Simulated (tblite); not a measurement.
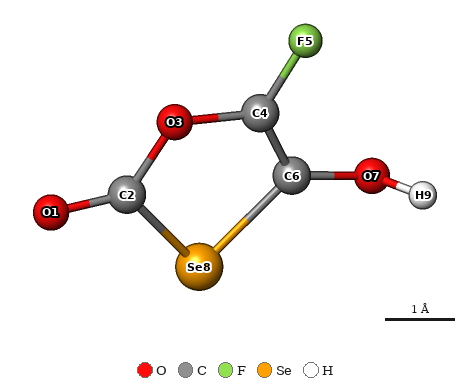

Figure 1. The structure as given in the input (ball-and-stick view, seen at a tilt; atoms are numbered from 1 in the order of the input). Bond lengths as drawn: C–C 1.34 Å, C–F 1.33 Å, C–O 1.19 to 1.36 Å, C–Se 1.92 to 1.94 Å and H–O 0.97 Å.

# C3HFO3Se: saddle-point search

- system: C3HFO3Se, SMILES O=c1oc(F)c(O)[se]1
- method: GFN2-xTB saddle search (eigenvector following) and harmonic vibrations, gas phase (tblite 0.8.0)

### What the program printed
```
step      E/eV     max force
  0    -735.15086   0.0419
  1    -735.15009   0.0950
  2    -735.15021   0.0119
  3    -735.15020   0.0150
  4    -735.15020   0.0014
lowest wavenumbers (cm-1): -295.2 111.7 190.3 244.0 295.3 335.4
```

### Trajectory as extended XYZ (Å, eV, eV/Å), 5 frames, from step=0 to step=4
```
9
Properties=species:S:1:pos:R:3:forces:R:3 step=0 energy=-735.15086
O    -1.6463   -2.2405   -1.1482    0.0190   0.0350   0.0130
C    -0.9867   -1.3461   -0.7310   -0.0090  -0.0310  -0.0050
O    -1.3931   -0.4616    0.1863    0.0110   0.0000   0.0080
C    -0.4950    0.4955    0.5240   -0.0060   0.0120  -0.0010
F    -0.9344    1.3445    1.4447   -0.0120  -0.0050   0.0080
C     0.7169    0.5007   -0.0444   -0.0050   0.0090  -0.0110
O     1.7061    1.3967    0.1106    0.0190  -0.0270  -0.0160
Se    0.8366   -0.9662   -1.2772    0.0000   0.0020  -0.0080
H     2.1959    1.2771    0.9350   -0.0180   0.0050   0.0130
9
Properties=species:S:1:pos:R:3:forces:R:3 step=1 energy=-735.15009
O    -1.6371   -2.2441   -1.1449    0.0010   0.0010   0.0000
C    -0.9820   -1.3467   -0.7285   -0.0020   0.0010   0.0010
O    -1.3953   -0.4609    0.1848    0.0000  -0.0020  -0.0020
C    -0.5032    0.5008    0.5238    0.0010   0.0010   0.0000
F    -0.9519    1.3472    1.4416    0.0000   0.0000   0.0000
C     0.7108    0.5091   -0.0402    0.0010   0.0030  -0.0020
O     1.6954    1.4088    0.1207    0.0470  -0.0240   0.0790
Se    0.8390   -0.9591   -1.2731    0.0000   0.0010   0.0010
H     2.2243    1.2450    0.9157   -0.0490   0.0200  -0.0770
9
Properties=species:S:1:pos:R:3:forces:R:3 step=2 energy=-735.15021
O    -1.6387   -2.2433   -1.1461    0.0050   0.0100   0.0040
C    -0.9830   -1.3464   -0.7291   -0.0030  -0.0100  -0.0020
O    -1.3953   -0.4609    0.1848    0.0030   0.0000   0.0020
C    -0.5020    0.4996    0.5243   -0.0020   0.0040  -0.0010
F    -0.9493    1.3467    1.4422   -0.0030  -0.0010   0.0020
C     0.7119    0.5072   -0.0398   -0.0010   0.0020  -0.0030
O     1.6970    1.4066    0.1197   -0.0020  -0.0020  -0.0110
Se    0.8389   -0.9605   -1.2729    0.0000   0.0000  -0.0020
H     2.2204    1.2511    0.9169    0.0020  -0.0020   0.0110
9
Properties=species:S:1:pos:R:3:forces:R:3 step=3 energy=-735.15020
O    -1.6370   -2.2440   -1.1452    0.0000   0.0000   0.0000
C    -0.9820   -1.3466   -0.7285    0.0000   0.0000   0.0000
O    -1.3955   -0.4608    0.1846    0.0000   0.0000   0.0000
C    -0.5033    0.5008    0.5240    0.0000   0.0000   0.0000
F    -0.9521    1.3472    1.4417    0.0000   0.0000   0.0000
C     0.7108    0.5089   -0.0396    0.0000   0.0010   0.0000
O     1.6954    1.4085    0.1215    0.0080  -0.0040   0.0120
Se    0.8392   -0.9591   -1.2727    0.0000   0.0000   0.0000
H     2.2244    1.2452    0.9142   -0.0080   0.0030  -0.0120
9
Properties=species:S:1:pos:R:3:forces:R:3 step=4 energy=-735.15020
O    -1.6366   -2.2442   -1.1450    0.0000   0.0000   0.0000
C    -0.9818   -1.3465   -0.7285    0.0000   0.0000   0.0000
O    -1.3957   -0.4607    0.1845    0.0000   0.0000   0.0000
C    -0.5037    0.5010    0.5241    0.0000   0.0000   0.0000
F    -0.9529    1.3473    1.4417    0.0000   0.0000   0.0000
C     0.7106    0.5091   -0.0393    0.0000   0.0000   0.0000
O     1.6952    1.4087    0.1220    0.0000   0.0010   0.0010
Se    0.8393   -0.9587   -1.2725    0.0000   0.0000   0.0000
H     2.2255    1.2441    0.9131    0.0000   0.0000  -0.0010
```

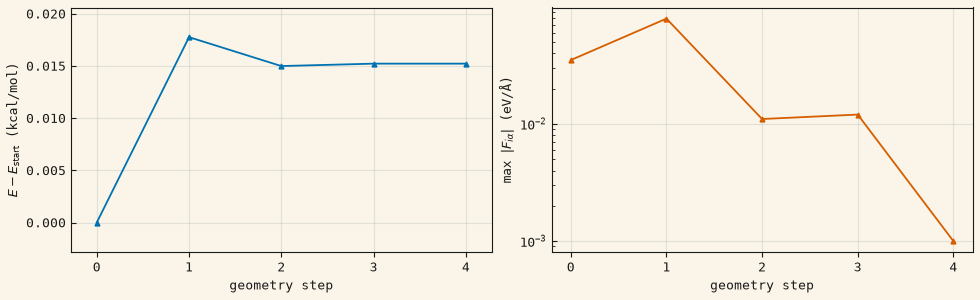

Figure 2. Progress of the saddle-point search, step by step (steps are counted from 0).

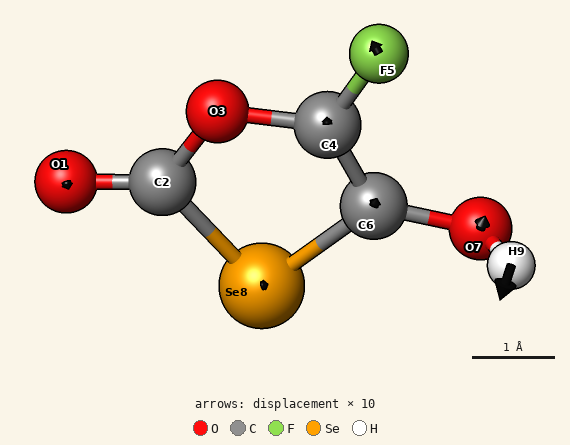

Figure 3. The starting structure with the displacements as black arrows, magnified 10 times (ball-and-stick view, seen at a tilt). The two geometries are laid on each other by the best rigid fit. The atom that moves furthest after the best rigid fit is H9 (0.049 Å). By element the largest moves are H 0.049 Å, O 0.020 Å, F 0.019 Å, C 0.012 Å, Se 0.009 Å. The energy rises by 0.02 kcal/mol in 4 geometry steps. The largest force component goes from 0.035 to 0.001 eV/Å. (Atoms are counted from 1 in the order of the input.)

This output came from the following input.

### Input file
```
{"job": {"xc": "GFN2-xTB", "basis": "xTB", "kind": "saddle"}, "charge": 0, "multiplicity": 1}
O     -1.646338    -2.240496    -1.148156
C     -0.986653    -1.346104    -0.730968
O     -1.393106    -0.461633     0.186332
C     -0.494966     0.495493     0.524029
F     -0.934412     1.344475     1.444718
C      0.716883     0.500653    -0.044441
O      1.706088     1.396699     0.110637
Se     0.836566    -0.966174    -1.277194
H      2.195937     1.277086     0.935042
```

The first line tells a small driver script what to run in tblite; the rest is the geometry in Å.

Command:
```bash
OMP_NUM_THREADS=1 python <driver script> task.json out
```

### Results in brief

| quantity | value |
| --- | --- |
| outcome | converged |
| total energy | −735.1502 eV |
| point group | C1 |
| hardware | 1 CPU thread, shared host |
| wall time | 0.82 s |
| peak memory | 0.19 GiB |

Hardware: one thread of Arm Neoverse V2. The machine was shared with other jobs.
